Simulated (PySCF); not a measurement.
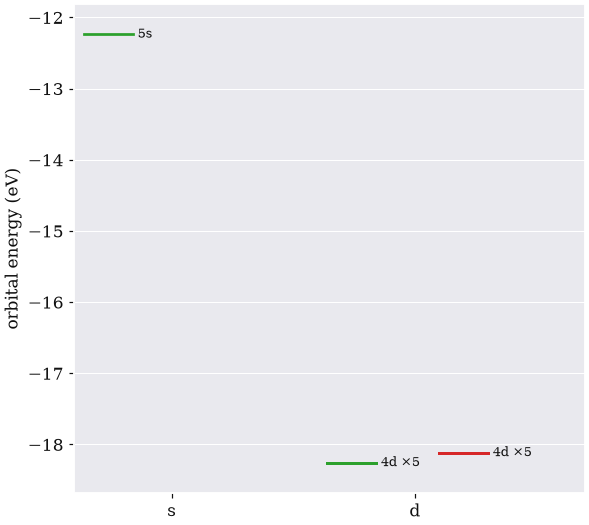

**Figure 1.** Orbital energies of the mean field, from the top down to −18.3 eV, by angular momentum, α spin at the left of each column and β at the right; ×n counts the orbitals under one label. The highest filled orbital is 5s α at −12.2 eV, the lowest empty one s β at −3.02 eV.

**Cd⁺: atomic calculation**

Cd⁺, configuration 1s2 2s2 2p6 3s2 3p6 3d10 4s2 4p6 4d10 5s1, multiplicity 2. Computed at this level: unrestricted HF, STO-3G, non-relativistic, point nucleus (PySCF).

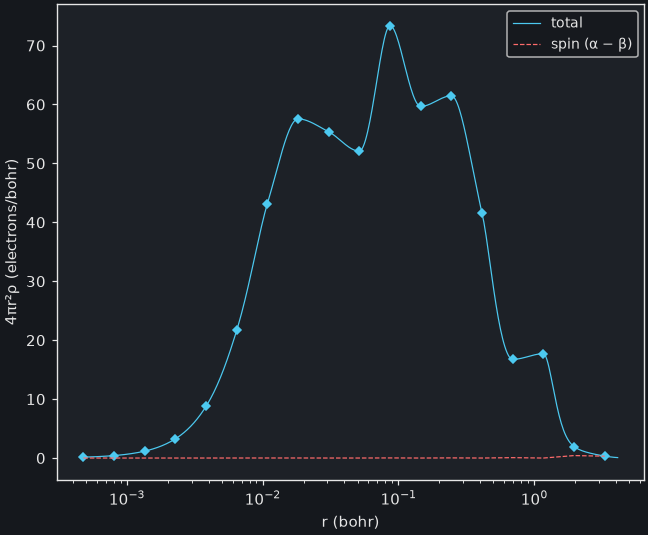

**Figure 2.** Spherically averaged radial density 4πr²ρ of the mean field and its spin part; markers are the stored points, which are sparse, and the line is a monotone interpolation between them. The largest stored value is 73.4 electrons/bohr at r = 0.087 bohr. Root-mean-square radii of the shells: 3p 0.384, 3s 0.391, 4s 1.01, 4p 1.05, 4d 1.22, 5s 2.79 bohr.

Input and output of the run follow.

The input:
```python
from pyscf import gto, scf, dft, mp, cc
import basis_set_exchange as bse
mol = gto.M(atom="Cd 0 0 0", charge=1, spin=1, symmetry="D2h",
            basis=gto.basis.parse(bse.get_basis("STO-3G", elements=["Cd"], fmt="nwchem", header=False)))
mf = scf.UHF(mol)
mf.irrep_nelec = {'Ag': (9, 8), 'B1g': (2, 2), 'B2g': (2, 2), 'B3g': (2, 2), 'B1u': (3, 3), 'B2u': (3, 3), 'B3u': (3, 3)}
mf.kernel()
```

The script is an equivalent of what the driver set up; the driver started from orbitals of its own, so the log can be shorter than this script's would be, and it computed the properties (radii, ⟨L²⟩, response) afterwards. It held the occupations shell by shell, which the script's counts by irreducible representation don't always enforce.

The run was one of a batch that the task file lists, launched with:
```bash
OMP_NUM_THREADS=1 python <driver script> TASK.json OUT
```

Output (extracts):
```
damping factor = 0
level_shift factor = 0
DIIS = <class 'pyscf.scf.diis.CDIIS'>
diis_start_cycle = 1
diis_space = 10
diis_damp = 0
SCF conv_tol = 1e-09
SCF conv_tol_grad = None
number electrons alpha = 24  beta = 23
cycle= 1 E= -5411.42102292044  delta_E= -4e-11  |g|= 1.67e-06  |ddm|= 6.37e-06
converged SCF energy = -5411.42102292044  <S^2> = 0.75004774  2S+1 = 2.0000477
```

What the run reported:

```tsv
quantity	value
outcome	converged
total energy	−5411.4210 hartree
kinetic energy	5409.5441 hartree
−E/T (1 by the virial theorem at the basis-set limit)	1.0003
⟨S²⟩	0.750
SCF iterations	1
hardware	1 thread of Intel Xeon, 136 GiB of memory available, shared host
```

What is odd here:

This input holds a deliberate oddity: minimal basis. The program ran to the end. Its numbers are those of this setting; this run alone doesn't show how far the oddity moves them. Relativity is left out, which matters for an atom this heavy.

Time and hardware: the PySCF run behind this took 0.03 s of wall time on one thread of Intel Xeon 6975P-C. The machine was shared, so the time is rough. Work shared with other runs, such as the integrals, isn't counted.
